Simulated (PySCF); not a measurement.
```yaml
atoms:
  - { symbol: C, position_ang: [2.4379, 0.6671, -0.0713] }
  - { symbol: C, position_ang: [1.5688, -0.0473, -0.7603] }
  - { symbol: C, position_ang: [0.4656, -0.8514, -0.1462] }
  - { symbol: C, position_ang: [-0.8967, -0.2891, -0.5466] }
  - { symbol: C, position_ang: [-1.3551, 1.0036, 0.1479] }
  - { symbol: O, position_ang: [-2.4556, 0.2979, 0.7517] }
  - { symbol: C, position_ang: [-2.0972, -0.8792, 0.1807] }
  - { symbol: O, position_ang: [-2.5973, -1.9511, 0.2830] }
  - { symbol: H, position_ang: [3.2137, 1.2394, -0.5496] }
  - { symbol: H, position_ang: [2.4165, 0.7018, 1.0059] }
  - { symbol: H, position_ang: [1.6100, -0.0672, -1.8416] }
  - { symbol: H, position_ang: [0.5586, -0.8495, 0.9415] }
  - { symbol: H, position_ang: [0.5201, -1.8866, -0.4922] }
  - { symbol: H, position_ang: [-1.0088, -0.2828, -1.6315] }
  - { symbol: H, position_ang: [-0.6765, 1.3950, 0.9063] }
  - { symbol: H, position_ang: [-1.7115, 1.8083, -0.4951] }
```

Geometry: GFN2-xTB.

These are results of PBE0/pcSseg-1, SCF density, gas phase, non-relativistic in PySCF, not measurements.

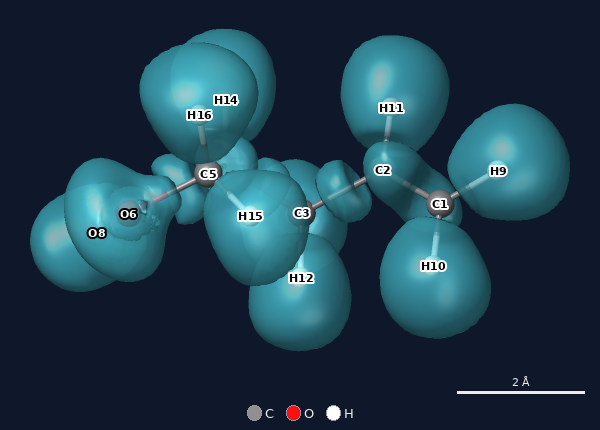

C6H8O2. Isosurface of the electron localisation function at 0.75 (cyan), seen from one side. Core shells and regions of very low density are left out.

### Where are the electrons localised?

The ELF exceeds this value in five regions between bonded C–C atoms (shared pairs), eight regions around hydrogen nuclei and two regions on O in which the atom's valence shell and bonds are merged.

Values along some short contacts:
C–O (1.19 Å): the ELF peaks at about 0.85 between the atoms; a multiple bond. C–C (1.32 Å): the ELF peaks at about 0.90 between the atoms: a multiple bond.

Run time: the PBE0/pcSseg-1 NMR shielding run behind this (16 atoms in its input) took 74 s of wall time on one thread (processor not recorded).
